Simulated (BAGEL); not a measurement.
# AlF3 (SMILES [F][Al]([F])[F]): B3LYP/6-31G(d) (density fitting with qzvpp-jkfit, spherical functions)

Aim: the energy change on altering one bond length of AlF3 at B3LYP/6-31G* (density fitting with qzvpp-jkfit, spherical functions), from 2 runs. 

The calculation is run with BAGEL 1.2.2.

1 further run of the same task is left out (set aside as unsound or not needed).

## Step 1: The system as given

AlF3: 4 atoms, total charge 0, spin state singlet. SMILES: `[F][Al]([F])[F]`. The shape comes from GFN2-xTB, which is rough for such elements, and wasn't checked as a minimum.

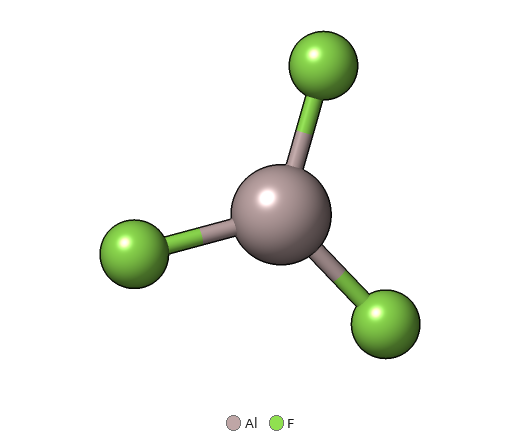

Viewed from a chosen angle; aluminium light grey, fluorine green.

## Step 2: The energy at B3LYP/6-31G(d) (density fitting with qzvpp-jkfit, spherical functions)

File calc.json:

```json
{ "bagel" : [

{
  "title" : "molecule",
  "basis" : "6-31gs.json",
  "df_basis" : "qzvpp-jkfit",
  "angstrom" : true,
  "geometry" : [
    { "atom" : "Al", "xyz" : [   -0.000200,   -0.000290,   -0.001260 ] },
    { "atom" : "F", "xyz" : [    1.630840,   -0.027090,    0.013490 ] },
    { "atom" : "F", "xyz" : [   -0.791540,    1.425990,   -0.016640 ] },
    { "atom" : "F", "xyz" : [   -0.839100,   -1.398610,    0.004400 ] }
  ]
},
{ "title" : "ks", "xc_func" : "b3lyp" },
{ "title" : "print", "file" : "orbitals.molden", "orbitals" : true }

]}
```

The basis set 6-31G* is read from a file made from the Basis Set Exchange's data (not shown).

Command:

```console
$ BAGEL_NUM_THREADS=1 BAGEL calc.json > calc.out
```

What it wrote:

```text
* using 1 threads per process

  ===============================================================
  ===============================================================

  *** Geometry ***

  { "atom" : "Al", "xyz" : [     -0.000378,     -0.000548,     -0.002381 ] },
  { "atom" : "F", "xyz" : [      3.081841,     -0.051193,      0.025492 ] },
  { "atom" : "F", "xyz" : [     -1.495794,      2.694731,     -0.031445 ] },
  { "atom" : "F", "xyz" : [     -1.585669,     -2.642990,      0.008315 ] },

  Number of auxiliary basis functions:      359

  Since a DF basis is specified, we compute 2- and 3-index integrals:
    o Being stored without compression. Storage requirement is 0.010 GB

  Number of basis functions:       60
  Number of electrons      :       40

    * METHOD: MOLECULE                             0.09

  *** Kohn-Sham DFT ***

    * Removing 5812 points whose weight is below 1.00e-10
    * Grid points: 53812

  === Nuclear Repulsion ===
   159.3952553357

       - DIIS with orbital gradients will be used.

  === KS iteration (b3lyp / 6-31gs.json) ===
      0       -523.43994366          0.16214792           0.12
      1       -513.16436083          0.20907781           0.10
      2       -529.71758358          0.15315367           0.09
      3       -541.92834802          0.02873647           0.08
      4       -542.08225834          0.01792962           0.08
      5       -542.12636241          0.01223868           0.09
      6       -542.15449944          0.00607867           0.09
      7       -542.16325313          0.00071894           0.09
      8       -542.16337623          0.00008550           0.09
      9       -542.16337725          0.00005727           0.09
     10       -542.16337805          0.00000229           0.08
     11       -542.16337805          0.00000084           0.09
     12       -542.16337805          0.00000049           0.09
     13       -542.16337805          0.00000005           0.09
     14       -542.16337805          0.00000001           0.09
    * SCF iteration converged.

    * Permanent dipole moment:
           (    0.000880,     0.001292,     0.004881) a.u.

    * METHOD: KS                                   1.47

    * METHOD: PRINT                                0.01

  ===============================================================
```

Wall time 1.7 s (1 thread of Arm Neoverse V2, shared host); peak memory 0.19 GiB.

## Step 3: The distorted shape, same level

File job.json:

```json
{ "bagel": [

{
  "title": "molecule",
  "basis": "6-31gs.json",
  "df_basis": "qzvpp-jkfit",
  "angstrom": "true",
  "geometry": [
    { "atom": "Al", "xyz": [    0.125650,    0.209483,   -0.002109 ] },
    { "atom": "F", "xyz": [    1.756690,    0.182683,    0.012641 ] },
    { "atom": "F", "xyz": [   -0.665690,    1.635763,   -0.017489 ] },
    { "atom": "F", "xyz": [   -0.839100,   -1.398610,    0.004400 ] }
  ]
},
{ "title": "ks", "xc_func": "b3lyp" },
{ "title": "print", "file": "orbitals.molden", "orbitals": "true" }

]}
```

The basis set 6-31G* is read from a file made from the Basis Set Exchange's data (not shown).

Command:

```console
$ BAGEL_NUM_THREADS=1 BAGEL job.json > job.out
```

What it wrote:

```text
* using 1 threads per process

  ===============================================================
  ===============================================================

  *** Geometry ***

  { "atom" : "Al", "xyz" : [      0.237444,      0.395865,     -0.003985 ] },
  { "atom" : "F", "xyz" : [      3.319663,      0.345221,      0.023888 ] },
  { "atom" : "F", "xyz" : [     -1.257972,      3.091144,     -0.033049 ] },
  { "atom" : "F", "xyz" : [     -1.585669,     -2.642990,      0.008315 ] },

  Number of auxiliary basis functions:      359

  Since a DF basis is specified, we compute 2- and 3-index integrals:
    o Being stored without compression. Storage requirement is 0.010 GB

  Number of basis functions:       60
  Number of electrons      :       40

    * METHOD: MOLECULE                             0.09

  *** Kohn-Sham DFT ***

    * Removing 5583 points whose weight is below 1.00e-10
    * Grid points: 54041

  === Nuclear Repulsion ===
   152.3026875558

       - DIIS with orbital gradients will be used.

  === KS iteration (b3lyp / 6-31gs.json) ===
      0       -523.15478918          0.15931355           0.12
      1       -511.57087322          0.21830285           0.10
      2       -529.42562174          0.15180271           0.09
      3       -541.95978496          0.02284798           0.08
      4       -542.08676159          0.01452695           0.08
      5       -542.10663819          0.01124220           0.09
      6       -542.13455768          0.00488450           0.09
      7       -542.14009225          0.00105538           0.09
      8       -542.14037028          0.00003609           0.08
      9       -542.14037052          0.00002468           0.09
     10       -542.14037066          0.00000504           0.08
     11       -542.14037067          0.00000127           0.09
     12       -542.14037067          0.00000015           0.08
     13       -542.14037067          0.00000002           0.09
     14       -542.14037067          0.00000001           0.09
    * SCF iteration converged.

    * Permanent dipole moment:
           (   -0.157633,    -0.262948,     0.005806) a.u.

    * METHOD: KS                                   1.47

    * METHOD: PRINT                                0.01

  ===============================================================
```

Run time: 1.7 s. Hardware: 1 thread of Arm Neoverse V2, shared host; peak memory 0.19 GiB.

## Step 4: Summary of results

At B3LYP/6-31G* (density fitting with qzvpp-jkfit, spherical functions):

| quantity | value |
| --- | --- |
| first shape: total energy | -542.16338 Eh |
| first shape: dipole moment | 0.01 D |
| first shape: HOMO energy | -10.80 eV |
| first shape: LUMO energy | -1.57 eV |
| first shape: HOMO–LUMO gap | 9.23 eV |
| distorted shape: total energy | -542.14037 Eh |
| distorted shape: dipole moment | 0.78 D |
| distorted shape: HOMO energy | -10.02 eV |
| distorted shape: LUMO energy | -2.11 eV |
| distorted shape: HOMO–LUMO gap | 7.91 eV |
| energy change with the Al1–F4 bond stretched from 1.631 to 1.875 Å | 0.626 eV |

What this shows: With the Al1–F4 bond stretched from 1.631 to 1.875 Å the energy rises by 0.63 eV (60.4 kJ/mol). The first shape isn't relaxed at this level, so the change isn't measured from a minimum.
